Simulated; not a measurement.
LiPdCl3: band-structure calculation

System: LiPdCl3 (10 atoms in the cell).
Method: DFT, r2SCAN+rVV10, plane waves, PAW, no spin polarisation.

The structure was built on a prototype by a generator; it need not be a known phase. The geometry comes from this level: r2scan-rvv10.

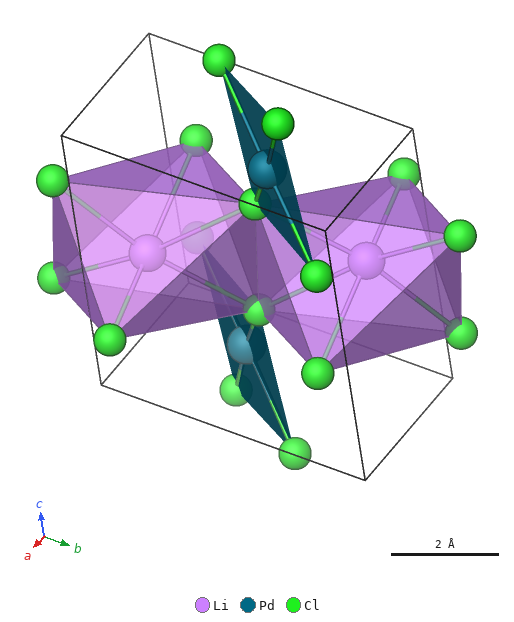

Fig. 1: The structure as given in the input (polyhedral view of the cell of the calculation, set on other vectors, seen slightly off an axis; polyhedra are completed across the faces of the cell). An atom can appear more than once, as a periodic image.

Results in brief

```json
{"quantity": "outcome", "value": "converged"}
{"quantity": "space group (tolerance 0.01 Å)", "value": "P-1 (2)"}
{"quantity": "electrons treated", "value": "84"}
{"quantity": "free energy", "value": "−20886.9816 eV"}
{"quantity": "Fermi energy", "value": "4.807 eV"}
{"quantity": "gap on the k-point mesh", "value": "1.17 eV"}
{"quantity": "pressure", "value": "0.00 GPa"}
{"quantity": "largest force (length of the vector)", "value": "0.005 eV/Å"}
{"quantity": "hardware", "value": "4 threads of Arm Neoverse V2, 24 GiB of memory available, shared host"}
{"quantity": "wall time", "value": "53 s (CPU time 3.5 min)"}
{"quantity": "peak memory", "value": "1.9 GiB"}
```

The input
```yaml
crystal:
  lattice:
    - [6.9117136007, -0.1032605653, 0.7586935088]
    - [-3.4735905366, 5.1746525725, -0.5421283781]
    - [-2.6997237001, -1.7938453712, 5.6412091466]
  atoms:
    - { symbol: Li, position: [0.6882011335, 0.8291482123, 0.545061671] }
    - { symbol: Li, position: [0.3117988665, 0.1708517877, 0.454938329] }
    - { symbol: Pd, position: [0.671179544, 0.3402304471, 0.013744254] }
    - { symbol: Pd, position: [0.328820456, 0.6597695529, 0.986255746] }
    - { symbol: Cl, position: [0.8676640122, 0.7486475625, 0.2807704231] }
    - { symbol: Cl, position: [0.4606996886, 0.9178776459, 0.7446194974] }
    - { symbol: Cl, position: [0.7706294603, 0.5531464227, 0.7478710198] }
    - { symbol: Cl, position: [0.2293705397, 0.4468535773, 0.2521289802] }
    - { symbol: Cl, position: [0.5393003114, 0.0821223541, 0.2553805026] }
    - { symbol: Cl, position: [0.1323359878, 0.2513524375, 0.7192295769] }
kpoints:
  mp_grid: { grid: [6, 6, 6] }
  band_path:
    path:
      - [0.0, 0.0, 0.0]
      - [0.0, 0.0, 0.5]
      - [0.5, -0.5, 0.0]
      - [0.5, 0.0, 0.0]
      - [0.0, 0.5, -0.5]
      - [0.0, 0.5, 0.0]
      - [0.5, 0.0, -0.5]
      - [-0.5, 0.5, 0.5]
    npoints: 1
hamiltonian:
  xc: r2scan
  dispersion: rvv10
scf:
  occupations: { method: fermi_dirac, width: 0.03 }
  n_extra_bands: 6
output:
  forces: true
  stress: true
  eigenvalues: true
  write_density: true
  write_potential: true
  elf: true
  volumetric_format: npy
```

Launch command:
```bash
dft run input.yaml --threads 4 --pin off --max-ram 4608MiB --backend cpu --events-out ev --progress --plain --runs-dir out
```

What the program printed
```
scf.n_extra_bands = 6 over 42 filled bands (N_el = 84.0): the run solves 48 bands
Engine: dft, aarch64-unknown-linux-gnu
Pseudopotentials: kind: paw
Pseudopotential: Li, paw, valence charge 3, recommended cutoff 500 eV (meta_gga), Li.paw
Pseudopotential: Pd, paw, valence charge 18, recommended cutoff 500 eV (meta_gga), Pd.paw
Pseudopotential: Cl, paw, valence charge 7, recommended cutoff 500 eV (meta_gga), Cl.paw
Functional definition: r2SCAN+rVV10
  parameter k0 = 0.174
  parameter k1 = 0.065
  parameter a1 = 4.9479
  exchange = r2scan_x(k0 = k0, k1 = k1, a1 = a1)
  correlation = r2scan_c + rvv10(11.95, 0.0093)
Crystal: 10 atoms, lattice volume = 208.192 Å³
Basis set: ecut = 500 eV, 5287 PW (Γ), exchange–correlation on 240×216×216 points (64 copies of the dense FFT grid, shifted against one another)
Bands: 48, of which v1, the nominal top of the filled ones, is band 42 counted from 1 (41 counted from 0)
Symmetry: 2 space group operations
Space group: P-1 (ITA 2), of the structure as read, at distance tolerance 5.9e-5 Å
k-points: 112 of 216
Non-local potential: Li, projectors of the file, l = 0: 3, l = 1: 2, l = 2: 1
Non-local potential: Pd, projectors of the file, l = 0: 2, l = 1: 2, l = 2: 2, l = 3: 1
Non-local potential: Cl, projectors of the file, l = 0: 2, l = 1: 2, l = 2: 2
PAW form: soft (Blöchl's): semilocal exchange-correlation on the pseudo side does not see the compensation charge
rVV10 density: all electrons in the spheres
PAW frozen core: Pd, regenerated for the run's functional (the file was generated under x = pbe(κ = 0.804, μ = 0.2195149727645171), c = pbe(β = 0.06672455060314922))
PAW frozen core: Cl, regenerated for the run's functional (the file was generated under x = pbe(κ = 0.804, μ = 0.2195149727645171), c = pbe(β = 0.06672455060314922))
PAW one-centre angular grid: Li, 302 points (default); XC on 327 of its mesh's 2665 points in the sphere
PAW one-centre angular grid: Pd, 590 points (default); XC on 160 Gauss nodes
PAW one-centre angular grid: Cl, 302 points (default); XC on 160 Gauss nodes
Initial density: superposition of atomic densities (neutral atoms: chi_scale 0, normalization atom), corrected by the library's trained network
Initial wavefunctions: pseudopotential atomic-orbital guess
Functional: x = r2scan, c = r2scan + rvv10(b = 11.95, C = 0.0093); τ floored in thin density (d = 2e-4 eV/Å³)
SCF iter   1: F=—  HF=-20886.903438 eV  |F-HF|=—  |Δ(HF+E_count)|=         —  Δρ=7.60e-3  dr2=5.16e-2  dr2_τ=1.46e-1  ethr=1.77e-3  ⟨swp⟩=9.2  Hψ=23705  notcnv=0
preconditioner: auto → Resta (q_TF=auto, 2.345 Å⁻¹)  ε∞=5.2  [insulator: Δε(μ)=1.185 eV  Ē_g=10.091 eV  σ=0.030 eV  W_gap=1.00  n_scr=46 (ndim 8)  ℏωp=20.6 eV  f_vac=0.062  D(μ)=0.00/eV (n_scr^D=0)  ε∞_Penn≈5.2]
SCF iter   2: F=—  HF=-20886.981831 eV  |F-HF|=—  |Δ(HF+E_count)|=   7.84e-2  Δρ=4.15e-3  dr2=1.29e-2  dr2_τ=1.04e-3  ethr=6.15e-5  ⟨swp⟩=2.2  Hψ=10195  notcnv=0  defer=118
SCF iter   3: F=—  HF=-20886.982311 eV  |F-HF|=—  |Δ(HF+E_count)|=   4.79e-4  Δρ=1.51e-3  dr2=4.64e-3  dr2_τ=5.70e-4  ethr=1.54e-5  ⟨swp⟩=2.0  Hψ=10516  notcnv=0  defer=118
SCF iter   4: F=—  HF=-20886.981640 eV  |F-HF|=—  |Δ(HF+E_count)|=   6.71e-4  Δρ=3.88e-4  dr2=3.23e-4  dr2_τ=1.41e-5  ethr=5.53e-6  ⟨swp⟩=2.9  Hψ=9895  notcnv=0  defer=118
SCF iter   5: F=—  HF=-20886.981666 eV  |F-HF|=—  |Δ(HF+E_count)|=   2.58e-5  Δρ=1.20e-4  dr2=3.50e-5  dr2_τ=7.82e-6  ethr=3.84e-7  ⟨swp⟩=2.0  Hψ=8839  notcnv=0  defer=118
SCF iter   6: F=—  HF=-20886.981556 eV  |F-HF|=—  |Δ(HF+E_count)|=   1.10e-4  Δρ=4.69e-5  dr2=6.03e-6  dr2_τ=1.42e-7  ethr=4.16e-8  ⟨swp⟩=2.7  Hψ=9105  notcnv=0  defer=118
SCF iter   7: F=—  HF=-20886.981557 eV  |F-HF|=—  |Δ(HF+E_count)|=   2.64e-7  Δρ=1.22e-5  dr2=5.60e-7  dr2_τ=4.93e-8  ethr=7.18e-9  ⟨swp⟩=3.0  Hψ=9840  notcnv=0  defer=118
SCF iter   8: F=-20886.981557 eV  HF=-20886.981557 eV  |F-HF|=5.97e-9  |Δ(HF+E_count)|=   2.73e-8  Δρ=3.96e-6  dr2=4.52e-8  dr2_τ=2.79e-9  ethr=1.19e-10  ⟨swp⟩=14.6  Hψ=39231  notcnv=0
SCF 1 converged in 8 iterations: F = -20886.981557 eV  dr2 = 4.52e-8
  greatest PAW one-centre occupation: 1.003 electrons in one spin orbital (limit 2), on the Pd atom at site 3 (counted from 0), in its partial waves of l = 0
NSCF: frozen V_eff on 8 k-points
SCF converged after 8 iterations
Free energy (F): -20886.981557 eV
Harris-Foulkes:  -20886.981557 eV  (|F-HF|=5.97e-9)
Internal energy: -20886.981557 eV  (E = F + TS)
E sigma→0 (E₀):  -20886.981557 eV
Fermi energy:    4.807125 eV
--- Per-component energies (eV) ---
  E_band       = -1108.584694
  E_kinetic    = 2034.755925
  E_local      = -8889.720884  (includes V_loc(G=0)·N_el)
  E_nonlocal   = 540.911636
  E_hartree    = 3561.430821
  E_xc         = -955.816111
  E_vxc        = -1296.278557  (∫ρ·V_xc dr)
  E_paw        = -11587.123671  (= ΣΔE_a)
  E_vpaw       = -698.796202  (= ΣTr[D̂ρ^β])
  E_aug_tail   = 0.000130  (compensation charges beyond the density's cutoff)
  E_vtau       = 77.671655  (kinetic-family band-sum trace: ∫τ·v_τ [+ j·A + Jᵃ·Aᵃ] dr)
  E_ewald      = -5589.696788
  E_core_change = -1.722614  (= ΣΔE_core)
  E_smearing   = -0.000000  (= −TS)
  E_closure    = 0.000000  (closes the sum)
  Σ components = -20886.981557   (vs F -20886.981557, Δ=0.00e0)
--- Forces (eV/Å), atoms counted from 1 ---
  atom   1  Li     0.00277614    -0.00244449    -0.00238892
  atom   2  Li    -0.00277614     0.00244449     0.00238892
  atom   3  Pd    -0.00031725    -0.00118996    -0.00120209
  atom   4  Pd     0.00031725     0.00118996     0.00120209
  atom   5  Cl    -0.00278950     0.00271897     0.00228538
  atom   6  Cl    -0.00478572    -0.00115085     0.00161668
  atom   7  Cl     0.00175883    -0.00301079    -0.00065988
  atom   8  Cl    -0.00175883     0.00301079     0.00065988
  atom   9  Cl     0.00478572     0.00115085    -0.00161668
  atom  10  Cl     0.00278950    -0.00271897    -0.00228538
  max |Σ_I F_I| component: 0.00e0 eV/Å
--- Stress (GPa, compression-positive) ---
       -0.024836       0.010047      -0.014651
        0.010045       0.018848       0.001589
       -0.014650       0.001591       0.019216
  P = ⅓ Tr σ = 0.0044 GPa (0.044 kbar)
--- Band table (eV; the first three rows and the last of 112) ---
  k-point 0: bands = ["-81.8166", "-81.8161", "-47.0722", "-47.0619", "-47.0567", "-47.0561", "-46.0275", "-46.0262", "-41.9392", "-41.9372", "-12.0932", "-11.5357", "-10.9619", "-10.7619", "-10.5782", "-10.5657", "-1.6054", "-1.0737", "-1.0587", "-0.6449", "-0.2256", "0.0406", "0.0985", "0.3888", "0.4685", "0.7198", "1.0115", "1.2171", "1.2749", "1.8040", "2.1772", "2.2117", "2.6516", "2.6949", "3.0817", "3.1397", "3.2489", "3.3579", "3.4429", "3.5982", "3.9385", "4.1704", "5.8261", "5.8603", "9.4959", "10.7623", "10.9458", "11.7541"]
  k-point 1: bands = ["-81.8166", "-81.8161", "-47.0722", "-47.0619", "-47.0567", "-47.0560", "-46.0275", "-46.0262", "-41.9392", "-41.9372", "-12.0587", "-11.5608", "-10.9529", "-10.7657", "-10.6350", "-10.5371", "-1.4682", "-1.1563", "-1.0915", "-0.6238", "-0.2774", "0.0814", "0.1682", "0.4456", "0.5366", "0.7611", "0.9822", "1.0898", "1.4197", "1.7928", "2.1320", "2.1553", "2.3741", "2.7359", "3.0459", "3.0996", "3.3419", "3.3500", "3.4527", "3.6314", "3.9426", "4.1356", "5.5874", "6.0305", "9.7646", "10.8360", "11.0467", "11.5746"]
  k-point 2: bands = ["-81.8166", "-81.8161", "-47.0722", "-47.0619", "-47.0567", "-47.0561", "-46.0275", "-46.0262", "-41.9392", "-41.9372", "-11.9715", "-11.6297", "-10.9237", "-10.7801", "-10.7158", "-10.5164", "-1.2920", "-1.1550", "-1.0804", "-0.8246", "-0.0280", "0.1652", "0.2109", "0.5460", "0.6423", "0.7405", "0.9548", "1.0308", "1.3355", "1.7202", "1.9815", "2.0367", "2.2646", "2.6191", "3.0774", "3.1235", "3.3401", "3.3958", "3.4250", "3.6737", "3.9494", "4.0851", "5.4309", "6.0265", "10.3471", "10.9883", "11.2109", "11.4415"]
  k-point 111: bands = ["-81.8166", "-81.8161", "-47.0719", "-47.0622", "-47.0566", "-47.0561", "-46.0272", "-46.0265", "-41.9392", "-41.9373", "-11.8739", "-11.6682", "-10.8887", "-10.8191", "-10.7745", "-10.5498", "-1.3284", "-1.3280", "-0.8175", "-0.5403", "-0.0461", "0.1763", "0.3160", "0.4530", "0.7193", "0.9507", "1.0623", "1.0795", "1.3407", "1.5001", "1.5011", "1.7382", "2.3385", "2.3984", "3.0961", "3.1254", "3.2785", "3.5404", "3.6269", "3.6823", "4.1083", "4.1312", "5.4709", "5.7980", "10.3238", "10.8719", "11.3278", "11.4541"]
```

File rho_z.tsv
```
# z_ang	rho[e/angstrom^3]
# format = dft-planar-average/11
# lattice	6.911713601	-0.103260565	0.758693509
# lattice	-3.473590537	5.174652573	-0.542128378
# lattice	-2.699723700	-1.793845371	5.641209147
# sites	10
# site	3	0.405011840	3.241733536	3.147435841
# site	3	0.333387524	0.035813100	2.710338436
# site	46	3.420073833	1.666612913	0.402305194
# site	46	-2.681674469	1.610933723	5.455469083
# site	17	2.638547500	3.280736835	1.836312644
# site	17	-2.014373706	3.366393573	4.052476663
# site	17	1.385920826	1.441199958	4.503692034
# site	17	-0.647521462	1.836346678	1.354082244
# site	17	2.752773070	-0.088846937	1.805297614
# site	17	-1.900148136	-0.003190199	4.021461633
0.000000	9.718823e-1
0.120484	9.396926e-1
0.240967	8.520438e-1
0.361451	7.301024e-1
0.481935	5.976901e-1
0.602419	4.771286e-1
0.722902	3.879494e-1
0.843386	3.417835e-1
0.963870	3.362576e-1
1.084354	3.562995e-1
1.204837	3.831683e-1
1.325321	4.032388e-1
1.445805	4.115827e-1
1.566289	4.109081e-1
1.686772	4.073434e-1
1.807256	4.046447e-1
1.927740	4.004035e-1
2.048224	3.875137e-1
2.168707	3.594614e-1
2.289191	3.164487e-1
2.409675	2.681397e-1
2.530159	2.282149e-1
2.650642	2.045181e-1
2.771126	1.939521e-1
2.891610	1.867824e-1
3.012094	1.765916e-1
3.132577	1.656066e-1
3.253061	1.607380e-1
3.373545	1.656066e-1
3.494029	1.765916e-1
3.614512	1.867824e-1
3.734996	1.939521e-1
3.855480	2.045181e-1
3.975964	2.282149e-1
4.096447	2.681397e-1
4.216931	3.164487e-1
4.337415	3.594614e-1
4.457899	3.875137e-1
4.578382	4.004035e-1
4.698866	4.046447e-1
4.819350	4.073434e-1
4.939834	4.109081e-1
5.060317	4.115827e-1
5.180801	4.032388e-1
5.301285	3.831683e-1
5.421769	3.562995e-1
5.542252	3.362576e-1
5.662736	3.417835e-1
5.783220	3.879494e-1
5.903704	4.771286e-1
6.024187	5.976901e-1
6.144671	7.301024e-1
6.265155	8.520438e-1
6.385639	9.396926e-1
```

File v_z.tsv
```
# z_ang	v_es[eV]	v_tot[eV]
# format = dft-planar-average/11
# xc	r2scan
# density_cutoff_ev	2500
# datasets	Li=:simpson_from_first_knot:soft	Pd=:simpson_from_first_knot:soft:shift=0	Cl=:simpson_from_first_knot:soft:shift=0
# lattice	6.911713601	-0.103260565	0.758693509
# lattice	-3.473590537	5.174652573	-0.542128378
# lattice	-2.699723700	-1.793845371	5.641209147
# sites	10
# site	3	0.405011840	3.241733536	3.147435841
# site	3	0.333387524	0.035813100	2.710338436
# site	46	3.420073833	1.666612913	0.402305194
# site	46	-2.681674469	1.610933723	5.455469083
# site	17	2.638547500	3.280736835	1.836312644
# site	17	-2.014373706	3.366393573	4.052476663
# site	17	1.385920826	1.441199958	4.503692034
# site	17	-0.647521462	1.836346678	1.354082244
# site	17	2.752773070	-0.088846937	1.805297614
# site	17	-1.900148136	-0.003190199	4.021461633
0.000000	1.592699e0	-8.024935e0
0.120484	1.734215e0	-7.845949e0
0.240967	2.134772e0	-7.382415e0
0.361451	2.731263e0	-6.767390e0
0.481935	3.425254e0	-6.105631e0
0.602419	4.104363e0	-5.487119e0
0.722902	4.608575e0	-5.079083e0
0.843386	4.747974e0	-5.077678e0
0.963870	4.421944e0	-5.603893e0
1.084354	3.687915e0	-6.600826e0
1.204837	2.737861e0	-7.828418e0
1.325321	1.787469e0	-9.044968e0
1.445805	9.980190e-1	-1.003909e1
1.566289	4.598797e-1	-1.069702e1
1.686772	2.274331e-1	-1.095139e1
1.807256	3.283652e-1	-1.076928e1
1.927740	7.604958e-1	-1.015443e1
2.048224	1.500685e0	-9.105125e0
2.168707	2.473748e0	-7.708236e0
2.289191	3.569339e0	-6.064570e0
2.409675	4.667620e0	-4.418582e0
2.530159	5.614251e0	-2.985109e0
2.650642	6.272404e0	-1.823874e0
2.771126	6.609834e0	-9.836725e-1
2.891610	6.712954e0	-3.584399e-1
3.012094	6.710596e0	6.093869e-2
3.132577	6.690630e0	3.268916e-1
3.253061	6.681529e0	4.551410e-1
3.373545	6.690630e0	3.268916e-1
3.494029	6.710596e0	6.093869e-2
3.614512	6.712954e0	-3.584399e-1
3.734996	6.609834e0	-9.836725e-1
3.855480	6.272404e0	-1.823874e0
3.975964	5.614251e0	-2.985109e0
4.096447	4.667620e0	-4.418582e0
4.216931	3.569339e0	-6.064570e0
4.337415	2.473748e0	-7.708236e0
4.457899	1.500685e0	-9.105125e0
4.578382	7.604958e-1	-1.015443e1
4.698866	3.283652e-1	-1.076928e1
4.819350	2.274331e-1	-1.095139e1
4.939834	4.598797e-1	-1.069702e1
5.060317	9.980190e-1	-1.003909e1
5.180801	1.787469e0	-9.044968e0
5.301285	2.737861e0	-7.828418e0
5.421769	3.687915e0	-6.600826e0
5.542252	4.421944e0	-5.603893e0
5.662736	4.747974e0	-5.077678e0
5.783220	4.608575e0	-5.079083e0
5.903704	4.104363e0	-5.487119e0
6.024187	3.425254e0	-6.105631e0
6.144671	2.731263e0	-6.767390e0
6.265155	2.134772e0	-7.382415e0
6.385639	1.734215e0	-7.845949e0
```

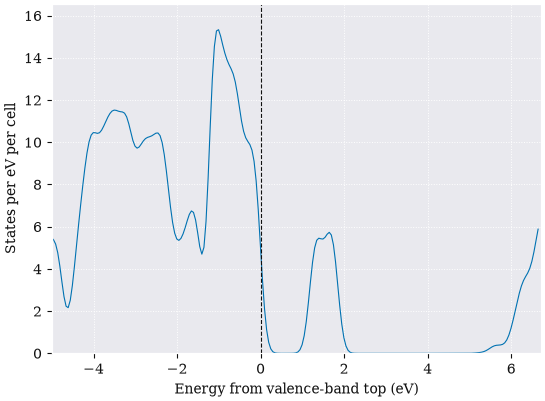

Fig. 2: Density of states (the curve is built from the levels of the k mesh with Gaussians 0.3 eV wide, which also blur the band edges), with energies from the valence-band top. There is a gap of 1.17 eV on the k-point mesh. Small ripples come from the finite k-point mesh.

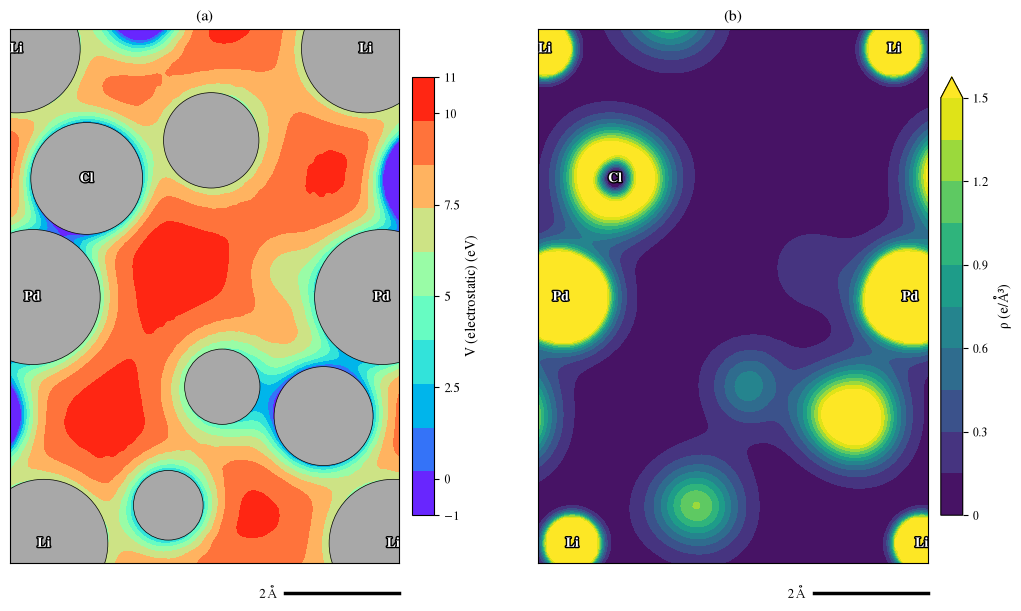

Fig. 3: (a) electrostatic potential energy of an electron; (b) valence pseudo-density on the (011) plane of the conventional cell. Grey discs, where drawn, cover atomic cores. The section cuts through Li, Pd and Cl sites. Pd–Cl (2.30 Å): the density is about 0.63 e/Å³ at the midpoint. Li–Cl (2.59 Å): ρ is about 0.21 e/Å³ halfway. Away from the nuclei the density in this plane falls to 0.02 e/Å³ at its lowest. Outside the cores the potential energy rises away from the atoms and is highest about 2.2 Å from the nearest atoms; outside the discs it spans about 11 eV, and its zero is arbitrary. Core electrons are frozen (PAW), so the fields are smoothed inside the atomic spheres.

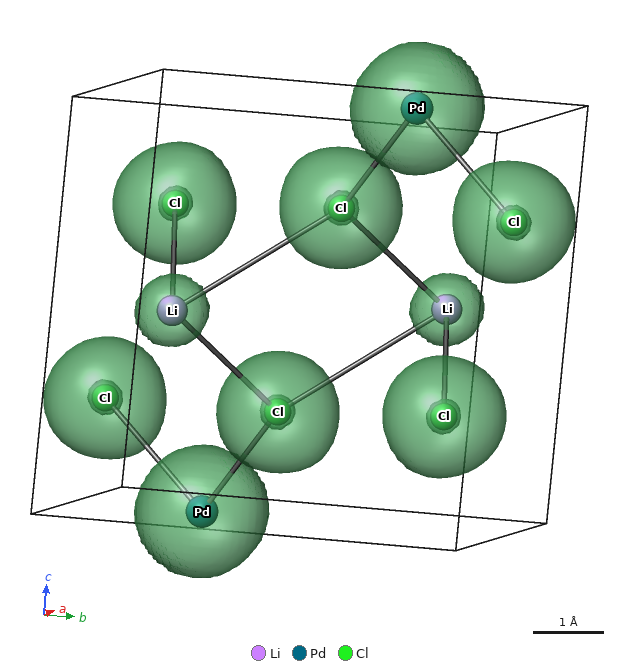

Fig. 4: Isosurface of the valence charge density (pseudo) at 0.8 e/Å³ (green), seen at an oblique angle. Sticks mark near contacts. The outline is the cell set on symmetry axes. At this value the density breaks into separate islands; it holds about 65 % of the electrons treated as valence (semicore included). It is pinched off along the Pd–Cl (2.30 Å), Li–Cl (2.41 Å), Pd–Cl (2.34 Å) and Li–Cl (2.46 Å) contacts. On the grid the lowest density along these lines, outside the cores, is 0.62 e/Å³ (Pd–Cl, 2.30 Å), 0.14 e/Å³ (Li–Cl, 2.41 Å), 0.56 e/Å³ (Pd–Cl, 2.34 Å) and 0.12 e/Å³ (Li–Cl, 2.46 Å).
